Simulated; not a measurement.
# GaCu6Si: random occupations of a lattice

Aim: for GaCu6Si, place the elements on a lattice in several ways and compare the relaxed cells.

Method: DFT PBE, scalar-relativistic, plane waves, PAW.

## Step 1: The starting structure

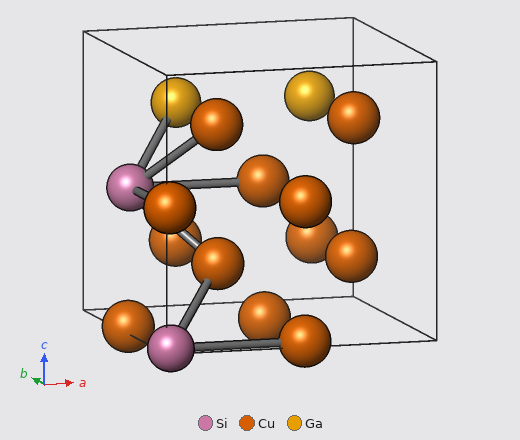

Start, viewed slightly off an axis; silicon pink, copper orange, gallium amber. Each atom of the cell is drawn once.

The sites of an ideal bcc lattice, at a guessed lattice constant, take 2 Si, 2 Ga, 12 Cu (sublattices apart by semicolons), with a shake of 0.02 Å. Warren-Cowley parameters of the first shell (negative: unlike neighbours preferred): Cu-Ga +0.00, Cu-Si +0.00, Ga-Si -1.00. In a cell this small the draw can fall short of the order aimed at.

Structure file:

```
Si Cu Ga
1.0
     5.97209    0.00000    0.00000
     0.00000    5.97209    0.00000
     0.00000    0.00000    5.97209
Si Cu Ga
2 12 2
Direct
  0.00226 0.00159 0.99677
  0.00434 0.49579 0.49495
  0.49851 0.00188 0.99834
  0.99944 0.50328 0.99628
  0.99840 0.00188 0.50058
  0.25300 0.25070 0.24887
  0.50466 0.50552 0.00168
  0.49990 0.99844 0.49867
  0.74588 0.24373 0.25213
  0.24962 0.74924 0.25410
  0.24836 0.24913 0.74788
  0.49846 0.50456 0.49315
  0.75501 0.74796 0.24072
  0.75580 0.24973 0.74753
  0.25275 0.75232 0.74716
  0.74617 0.74884 0.74714
```

## Step 2: Relaxing on a coarse mesh

A cheap relaxation: coarse mesh, no symmetry, loose thresholds.

The input, input.yaml:

```yaml
crystal:
  lattice:
    - [5.9720926, 0.0, 0.0]
    - [0.0, 5.9720926, 0.0]
    - [0.0, 0.0, 5.9720926]
  atoms:
    - { symbol: Si, position: [0.0022607252, 0.0015858293, 0.9967650189] }
    - { symbol: Si, position: [0.0043382923, 0.4957925367, 0.494946684] }
    - { symbol: Cu, position: [0.4985102443, 0.0018825852, 0.998338457] }
    - { symbol: Cu, position: [0.9994390844, 0.5032837581, 0.996276013] }
    - { symbol: Cu, position: [0.9983961348, 0.0018790813, 0.5005762125] }
    - { symbol: Cu, position: [0.2530045455, 0.2507043338, 0.2488658638] }
    - { symbol: Cu, position: [0.5046645029, 0.5055175396, 0.001678018] }
    - { symbol: Cu, position: [0.4998981217, 0.9984366274, 0.4986660701] }
    - { symbol: Cu, position: [0.745880147, 0.2437341383, 0.2521251059] }
    - { symbol: Cu, position: [0.2496212767, 0.7492356957, 0.254095797] }
    - { symbol: Cu, position: [0.248356923, 0.249129281, 0.7478781359] }
    - { symbol: Cu, position: [0.4984564311, 0.5045633598, 0.4931504747] }
    - { symbol: Cu, position: [0.7550061471, 0.7479576894, 0.2407155262] }
    - { symbol: Cu, position: [0.7557998841, 0.2497319224, 0.7475250271] }
    - { symbol: Ga, position: [0.2527521121, 0.7523187274, 0.7471580841] }
    - { symbol: Ga, position: [0.746168786, 0.7488356675, 0.7471384388] }
  symmetry: { detect: false }
basis:
  ecutwfc: 420
kpoints:
  mp_grid: { grid: [2, 2, 2], shift: [0.5, 0.5, 0.5] }
hamiltonian:
  xc: pbe
scf:
  occupations: { method: gaussian, width: 0.1 }
  lower_state_search: "off"
output:
  forces: true
  stress: true
  eigenvalues: true
relax:
  adjacent_minimum: "off"
  f_tol: 0.04
  max_steps: 50
  cell: { stress_tol: 0.3 }
```

Started as:

```bash
dft run input.yaml --threads 4 --pin off --max-ram 9216MiB --backend cpu --events-out ev --progress --plain --runs-dir out
```

Log (excerpt; [...] marks lines left out):

```text
Warning: RAYON_NUM_THREADS=4 ignored (pool sized by the plan → 4); use --threads N
[...]
Pseudopotentials: kind: paw
Pseudopotential: Si, paw, valence charge 4, recommended cutoff 420 eV (normal), Si.paw
Pseudopotential: Cu, paw, valence charge 19, recommended cutoff 420 eV (normal), Cu.paw
Pseudopotential: Ga, paw, valence charge 13, recommended cutoff 420 eV (normal), Ga.paw
Functional definition: PBE
[...]
Crystal: 16 atoms, lattice volume = 213.000 Å³
Basis set: ecut = 420 eV, 4139 PW (Γ), exchange–correlation on 80×80×80 points (8 copies of the dense FFT grid, shifted against one another)
Bands: 158, of which v1, the nominal top of the filled ones, is band 131 counted from 1 (130 counted from 0)
[...]
relax step  10: F+E_penalty+E_count = -88340.07761714 eV  Δ(F+E_penalty+E_count) = -5.818e-2 eV  max|allowed force component| = 8.251e-2 eV/Å  Δτ_max = 0.0986 Å  P = +0.047 GPa  Ω = 200.304 Å³  energy of the carried Pulay correction = +8.325e-3 eV  (11 SCF iters, accepted)
relax step  11: F+E_penalty+E_count = -88340.10056191 eV  Δ(F+E_penalty+E_count) = -2.294e-2 eV  max|allowed force component| = 2.571e-2 eV/Å  Δτ_max = 0.1000 Å  P = +0.113 GPa  Ω = 199.906 Å³  energy of the carried Pulay correction = +8.594e-3 eV  (8 SCF iters, dr2 threshold 4.25e-7 eV, accepted)
[...]
relax step  12: F+E_penalty+E_count = -88340.09212321 eV  Δ(F+E_penalty+E_count) = +8.439e-3 eV  max|allowed force component| = 2.576e-2 eV/Å  Δτ_max = 0.0000 Å  P = +0.122 GPa  Ω = 199.906 Å³  stress off target by 2.44e-1 GPa  SCF on the basis re-selected at this cell (its energy is not [...]
```

## Step 3: The output, continued: elements placed on the bcc lattice with unlike neighbours

The log, continued:

```text
basis re-selected at this cell: Δ(F+E_penalty+E_count) = +8.439e-3 eV, ΔP = +0.009 GPa vs the last step (what re-selecting the basis moved, of the pressure what is left beyond the Pulay correction that the steps carried, after the strain that the cell walked since its last selection, with what the two solves' SCF thresholds leave and, on support functions, any second-order correction that the steps lacked; it is no measure of the basis error at this ecutwfc). The dense FFT grid was sized anew with the basis: this SCF ran on 40×45×45 points, the steps before it on 40×40×40, so part of this shift can come from that change (see relax.cell in the input reference). This SCF's stress stands 2.44e-1 GPa from its target on what of the cell is left free (relax.cell.stress_tol is 3.00e-1 GPa) and its largest allowed force component is 2.58e-2 eV/Å (relax.f_tol is 4.00e-2 eV/Å): within both
SCF converged after 6 iterations
Free energy (F): -88340.092123 eV
Harris-Foulkes:  -88340.092123 eV  (|F-HF|=4.79e-9)
Internal energy: -88340.091345 eV  (E = F + TS)
E sigma→0 (E₀):  -88340.091734 eV
Entropy (-TS):   -0.000779 eV (-0.049 meV/atom)
Fermi energy:    15.396995 eV
--- Per-component energies (eV) ---
  E_band       = -4511.800604
  E_kinetic    = 3913.418696
  E_local      = -57216.611525  (includes V_loc(G=0)·N_el)
  E_nonlocal   = 5580.947707
  E_hartree    = 25533.481156
  E_xc         = -1326.034430
  E_vxc        = -1600.404471  (∫ρ·V_xc dr)
  E_paw        = -24960.853210  (= ΣΔE_a)
  E_vpaw       = -6256.103638  (= ΣTr[D̂ρ^β])
  E_aug_tail   = 0.002962  (compensation charges beyond the density's cutoff)
  E_ewald      = -39864.442701
  E_smearing   = -0.000779  (= −TS)
  E_closure    = -0.000000  (closes the sum)
  Σ components = -88340.092123   (vs F -88340.092123, Δ=0.00e0)
--- Forces (eV/Å), atoms counted from 1 ---
  atom   1  Si    -0.00979319     0.00748992    -0.01564098
  atom   2  Si     0.00809438     0.01785827    -0.00683587
  atom   3  Cu     0.01623820    -0.00336388    -0.01494214
  atom   4  Cu    -0.00359820    -0.00267234     0.00027608
  atom   5  Cu     0.00415192    -0.01738202     0.01519527
  atom   6  Cu    -0.00311929    -0.00238757    -0.00401977
  atom   7  Cu     0.00492551     0.00521321    -0.00694605
  atom   8  Cu    -0.00039342    -0.00978722     0.00953406
  atom   9  Cu    -0.00102443     0.00236508     0.00289632
  atom  10  Cu     0.00533977     0.00015693     0.00201500
  atom  11  Cu     0.00544884    -0.00584017     0.00452946
  atom  12  Cu    -0.01378645     0.01536684     0.00189721
  atom  13  Cu    -0.00843520    -0.00350644     0.00876920
  atom  14  Cu    -0.00655283     0.00122903    -0.00453265
  atom  15  Ga    -0.02325801     0.00209259     0.00603960
  atom  16  Ga     0.02576256    -0.00683650     0.00176946
  max |Σ_I F_I| component: 4.27e-6 eV/Å
--- Stress (GPa, compression-positive) ---
        0.046318       0.065512       0.055849
        0.065512       0.150237       0.046469
        0.055849       0.046469       0.170261
  P = ⅓ Tr σ = 0.1223 GPa (1.223 kbar)
--- Band table (eV) ---
  k-point 0: bands = ["-97.5956", "-97.5217", "-97.4225", "-97.4215", "-97.3768", "-97.3767", "-97.3469", "-97.3468", "-97.2785", "-97.2431", "-97.0913", "-97.0898", "-55.0197", "-54.9712", "-54.9502", "-54.9165", "-54.8760", "-54.8679", "-54.8266", "-54.8208", "-54.8198", "-54.8132", "-54.7986", "-54.7978", "-54.7851", "-54.7840", "-54.7669", "-54.7618", "-54.7273", "-54.7256", "-54.7010", "-54.7000", "-54.6954", "-54.6943", "-54.6889", "-54.6794", "-54.6681", "-54.6653", "-54.6620", "-54.6167", "-54.5715", "-54.5714", "-54.5224", "-54.5189", "-54.4483", "-54.4467", "-54.4283", "-54.4274", "0.3871", "0.4509", "0.4595", "0.5425", "0.5628", "0.5681", "0.5894", "0.6067", "0.6181", "0.6736", "4.6622", "5.8812", "7.1726", "8.0783", "8.7279", "9.0440", "9.6085", "10.0663", "10.5473", "10.6906", "10.7996", "10.8700", "10.9963", "11.0812", "11.1938", "11.2228", "11.2947", "11.3854", "11.3964", "11.4753", "11.5202", "11.5680", "11.6367", "11.7419", "11.7878", "11.8288", "11.8899", "11.9386", "11.9762", "12.0218", "12.0583", "12.1080", "12.1295", "12.1803", "12.2362", "12.2609", "12.3316", "12.3900", "12.4104", "12.4342", "12.5369", "12.5432", "12.5928", "12.6054", "12.6760", "12.7002", "12.7758", "12.7808", "12.8061", "12.9056", "12.9149", "12.9622", "12.9846", "13.0579", "13.1096", "13.1715", "13.2203", "13.2431", "13.2590", "13.3029", "13.3105", "13.3651", "13.3719", "13.4453", "13.4946", "13.5390", "13.5866", "13.8903", "14.4440", "14.5927", "14.6981", "14.8778", "15.0585", "15.8177", "16.1632", "16.6421", "17.6446", "17.8409", "18.3960", "18.8415", "18.9044", "19.4129", "19.5228", "19.8415", "20.3304", "20.7963", "21.2341", "21.9255", "22.1604", "22.2632", "22.3357", "22.6693", "22.9126", "23.0788", "24.1931", "24.4054", "24.5886", "25.0174", "25.3177", "25.7425"]
  k-point 1: bands = ["-97.5956", "-97.5217", "-97.4225", "-97.4215", "-97.3768", "-97.3767", "-97.3469", "-97.3468", "-97.2785", "-97.2431", "-97.0913", "-97.0898", "-55.0197", "-54.9712", "-54.9502", "-54.9166", "-54.8760", "-54.8679", "-54.8267", "-54.8205", "-54.8200", "-54.8132", "-54.7986", "-54.7977", "-54.7848", "-54.7843", "-54.7669", "-54.7619", "-54.7275", "-54.7253", "-54.7010", "-54.7005", "-54.6958", "-54.6934", "-54.6889", "-54.6794", "-54.6686", "-54.6650", "-54.6620", "-54.6167", "-54.5721", "-54.5708", "-54.5227", "-54.5186", "-54.4482", "-54.4468", "-54.4284", "-54.4273", "0.3872", "0.4509", "0.4596", "0.5423", "0.5627", "0.5681", "0.5894", "0.6067", "0.6181", "0.6737", "4.5996", "6.2308", "6.9261", "7.5974", "8.9833", "9.5001", "9.6270", "10.1193", "10.2776", "10.6328", "10.7260", "10.8356", "10.9309", "11.0463", "11.1194", "11.2468", "11.3395", "11.3829", "11.4178", "11.5576", "11.5944", "11.6211", "11.6868", "11.7332", "11.8244", "11.8309", "11.8807", "11.9606", "11.9820", "12.0083", "12.0697", "12.0949", "12.1784", "12.2001", "12.2554", "12.2644", "12.3380", "12.3636", "12.4026", "12.4283", "12.4953", "12.5420", "12.5632", "12.6050", "12.6476", "12.6890", "12.6967", "12.7372", "12.8110", "12.8313", "12.9069", "12.9486", "13.0262", "13.0454", "13.0804", "13.1627", "13.2307", "13.2458", "13.3061", "13.3166", "13.3329", "13.3945", "13.4254", "13.5191", "13.5266", "13.6068", "13.6223", "13.9558", "14.0987", "14.5142", "14.7930", "14.8449", "15.1895", "15.6040", "16.0395", "17.1464", "17.3253", "17.8575", "17.9251", "18.6385", "19.1972", "19.4022", "20.4028", "20.5079", "20.7440", "20.8249", "20.9224", "21.5372", "21.7047", "21.7288", "22.3150", "22.5545", "23.1691", "23.2610", "23.5711", "24.4686", "24.5265", "24.7268", "25.0695", "25.7149"]
  k-point 2: bands = ["-97.5956", "-97.5217", "-97.4225", "-97.4215", "-97.3768", "-97.3767", "-97.3469", "-97.3468", "-97.2785", "-97.2431", "-97.0913", "-97.0898", "-55.0197", "-54.9712", "-54.9502", "-54.9166", "-54.8760", "-54.8679", "-54.8267", "-54.8205", "-54.8201", "-54.8132", "-54.7986", "-54.7977", "-54.7848", "-54.7843", "-54.7669", "-54.7619", "-54.7275", "-54.7253", "-54.7010", "-54.7005", "-54.6958", "-54.6934", "-54.6889", "-54.6794", "-54.6686", "-54.6650", "-54.6620", "-54.6167", "-54.5721", "-54.5708", "-54.5227", "-54.5186", "-54.4482", "-54.4468", "-54.4284", "-54.4273", "0.3872", "0.4509", "0.4596", "0.5423", "0.5627", "0.5681", "0.5894", "0.6067", "0.6181", "0.6737", "4.5995", "6.2308", "6.9267", "7.5969", "8.9837", "9.4996", "9.6275", "10.1192", "10.2777", "10.6328", "10.7263", "10.8355", "10.9305", "11.0462", "11.1184", "11.2464", "11.3393", "11.3832", "11.4179", "11.5573", "11.5946", "11.6209", "11.6869", "11.7336", "11.8243", "11.8312", "11.8810", "11.9602", "11.9824", "12.0083", "12.0704", "12.0951", "12.1784", "12.1996", "12.2553", "12.2647", "12.3375", "12.3627", "12.4030", "12.4276", "12.4958", "12.5414", "12.5631", "12.6052", "12.6475", "12.6889", "12.6971", "12.7375", "12.8109", "12.8310", "12.9066", "12.9486", "13.0266", "13.0454", "13.0808", "13.1625", "13.2305", "13.2462", "13.3057", "13.3162", "13.3329", "13.3949", "13.4256", "13.5197", "13.5266", "13.6064", "13.6223", "13.9559", "14.0984", "14.5142", "14.7935", "14.8439", "15.1905", "15.6039", "16.0395", "17.1466", "17.3255", "17.8601", "17.9240", "18.6387", "19.1971", "19.4037", "20.4021", "20.5079", "20.7390", "20.8275", "20.9254", "21.5362", "21.7085", "21.7246", "22.3160", "22.5532", "23.1630", "23.2623", "23.5722", "24.4674", "24.5252", "24.7261", "25.0692", "25.7133"]
  k-point 3: bands = ["-97.5956", "-97.5217", "-97.4225", "-97.4215", "-97.3768", "-97.3767", "-97.3469", "-97.3468", "-97.2785", "-97.2431", "-97.0913", "-97.0898", "-55.0197", "-54.9712", "-54.9502", "-54.9165", "-54.8760", "-54.8679", "-54.8267", "-54.8208", "-54.8196", "-54.8133", "-54.7987", "-54.7975", "-54.7849", "-54.7842", "-54.7668", "-54.7619", "-54.7275", "-54.7254", "-54.7008", "-54.7004", "-54.6950", "-54.6946", "-54.6889", "-54.6793", "-54.6684", "-54.6651", "-54.6620", "-54.6167", "-54.5715", "-54.5714", "-54.5224", "-54.5189", "-54.4483", "-54.4467", "-54.4284", "-54.4274", "0.3872", "0.4509", "0.4595", "0.5425", "0.5627", "0.5682", "0.5894", "0.6067", "0.6179", "0.6737", "4.6600", "5.8781", "7.2020", "8.0574", "8.6977", "9.0809", "9.6211", "10.0499", "10.5472", "10.6713", "10.7875", "10.8593", "11.0011", "11.0944", "11.1926", "11.2281", "11.3181", "11.3849", "11.3973", "11.4666", "11.5083", "11.5700", "11.6148", "11.7473", "11.7971", "11.8293", "11.8679", "11.9241", "11.9831", "12.0368", "12.0586", "12.1149", "12.1318", "12.1961", "12.2279", "12.2607", "12.3308", "12.3856", "12.4097", "12.4552", "12.5097", "12.5501", "12.6012", "12.6274", "12.6740", "12.6968", "12.7743", "12.7785", "12.8132", "12.8971", "12.9105", "12.9533", "12.9945", "13.0699", "13.0897", "13.1736", "13.2158", "13.2508", "13.2734", "13.3010", "13.3215", "13.3643", "13.3740", "13.4361", "13.5106", "13.5128", "13.5880", "13.8886", "14.4306", "14.5499", "14.7078", "14.8679", "15.0760", "15.8451", "16.1765", "16.6433", "17.6535", "17.8778", "18.4260", "18.8344", "18.9054", "19.4137", "19.4665", "19.8789", "20.3425", "20.7576", "21.2226", "21.9694", "22.1412", "22.2810", "22.3331", "22.6913", "22.8741", "23.0223", "24.1943", "24.3217", "24.5978", "24.9618", "25.2874", "25.6638"]
--- Relaxed structure (11 steps of the walk, 9 accepted, 1 SCFs on fresh bases) ---
  F+E_penalty+E_count = -88340.09212321 eV   max|allowed force component| = 2.576e-2 eV/Å   (the final SCF, on the basis selected at the relaxed cell)
  cell:  # Å, volume = 199.9058 Å³
    - [5.553244418820646, -0.006622009329761236, -0.006170975137137715]
    - [-0.006622009329761236, 6.002348150142501, -0.0565271666788428]
    - [-0.006170975137137715, -0.0565271666788428, 5.9978707434256275]
  atoms:
    - { symbol: Si, position: [0.006373720391337673, 0.04439988088330641, 0.9793628771852493] }
    - { symbol: Si, position: [-0.004704663335564727, 0.5186488841988803, 0.45372216649178104] }
    - { symbol: Cu, position: [0.49104068843500837, 0.04156222351272961, 0.9668268581548498] }
    - { symbol: Cu, position: [1.0010110188928845, 0.46455809194987424, 1.0337744845781913] }
    - { symbol: Cu, position: [1.0005594759664327, -0.041985081209379334, 0.5404531876242236] }
    - { symbol: Cu, position: [0.24777743983448605, 0.2176643822276492, 0.2852966144095576] }
    - { symbol: Cu, position: [0.5005298122757935, 0.46561141177184817, 0.032583097420518015] }
    - { symbol: Cu, position: [0.5008733417861608, 0.97180330351269, 0.5263489218106481] }
    - { symbol: Cu, position: [0.7539392972269177, 0.21292525325397585, 0.28027602884401376] }
    - { symbol: Cu, position: [0.24217100601431768, 0.7823286234646288, 0.21505013820943714] }
    - { symbol: Cu, position: [0.24121940404622855, 0.2883577385888037, 0.7109430832964061] }
    - { symbol: Cu, position: [0.5104748035359872, 0.5312395622104465, 0.4565713934098295] }
    - { symbol: Cu, position: [0.7605268641434154, 0.7871922808430711, 0.20968345863525922] }
    - { symbol: Cu, position: [0.759389608946224, 0.28317986766283504, 0.7161372717077056] }
    - { symbol: Ga, position: [0.26026022276283217, 0.7162041735349142, 0.7770046255572102] }
    - { symbol: Ga, position: [0.7411113172775387, 0.7208981764937263, 0.7818647196651216] }
```

Wall time 97 s (4 threads of Intel Xeon Platinum 8488C (Sapphire Rapids), shared host); peak memory 1 GiB.

The steps of the relaxation:

| step | energy from step 1 (eV/cell) | largest force component (eV/Å) | pressure (GPa) | volume (Å³) |
| --- | --- | --- | --- | --- |
| 1 | 0.0000 | 0.6908 | -6.79 | 213.00 |
| 2 | -0.4262 | 0.3842 | -2.46 | 204.19 |
| 3 | -0.5245 | 0.1095 | 1.17 | 198.70 |
| 4 | -0.5966 | 0.3063 | 0.31 | 200.78 |
| 5x | -0.4662 | 0.7381 | -0.11 | 203.92 |
| 6 | -0.7323 | 0.1565 | -0.04 | 201.04 |
| 7 | -0.7767 | 0.0828 | -0.03 | 201.10 |
| 8 | -0.8084 | 0.1153 | 0.24 | 200.59 |
| 9x | -0.7130 | 0.5604 | -0.16 | 201.54 |
| 10 | -0.8665 | 0.0825 | 0.05 | 200.30 |
| 11 | -0.8895 | 0.0257 | 0.11 | 199.91 |
| 12 | -0.8811 | 0.0258 | 0.12 | 199.91 |

Step 1 is the start. Step 12 repeats the geometry before on a plane-wave basis chosen anew for that cell, so the energy can jump there without any move; the table keeps such jumps. 2 steps were tried and not accepted (marked x).

| input's cell | before | after | change |
| --- | --- | --- | --- |
| a (Å) | 5.972 | 5.553 | -7.0 % |
| b (Å) | 5.972 | 6.003 | +0.5 % |
| c (Å) | 5.972 | 5.998 | +0.4 % |
| α (°) | 90.00 | 91.08 | +1.08° |
| β (°) | 90.00 | 90.12 | +0.12° |
| γ (°) | 90.00 | 90.13 | +0.13° |
| volume (Å³/atom) | 13.31 | 12.49 | -6.1 % |

Largest move: Cu5, 0.36 Å, apart from the change of the cell.

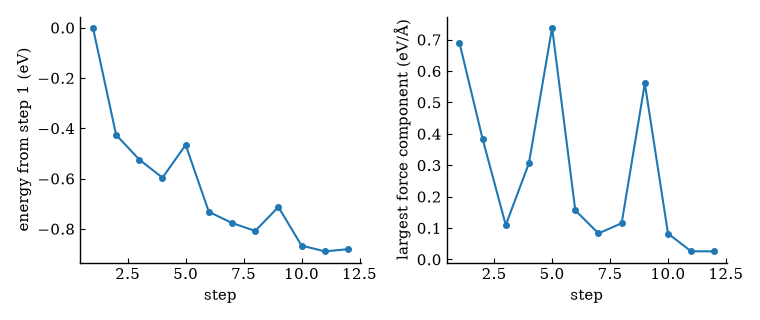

How energy and force went from step to step.

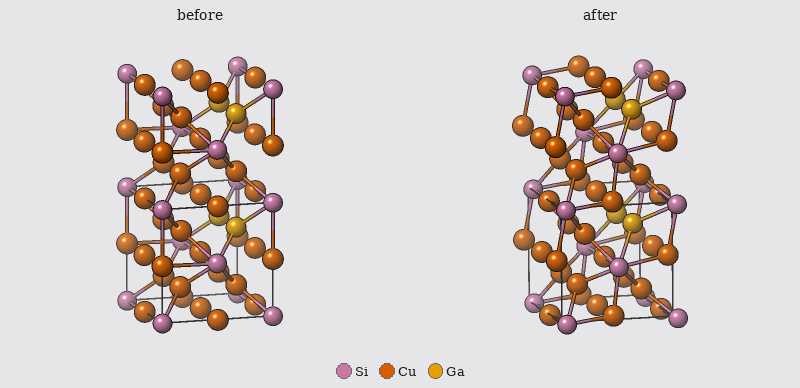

Before and after, at one scale, seen slightly off an axis. 1×1×2 cells are drawn; atoms on the faces stand again on the opposite ones.

(Part 1 of 3 ends here.)
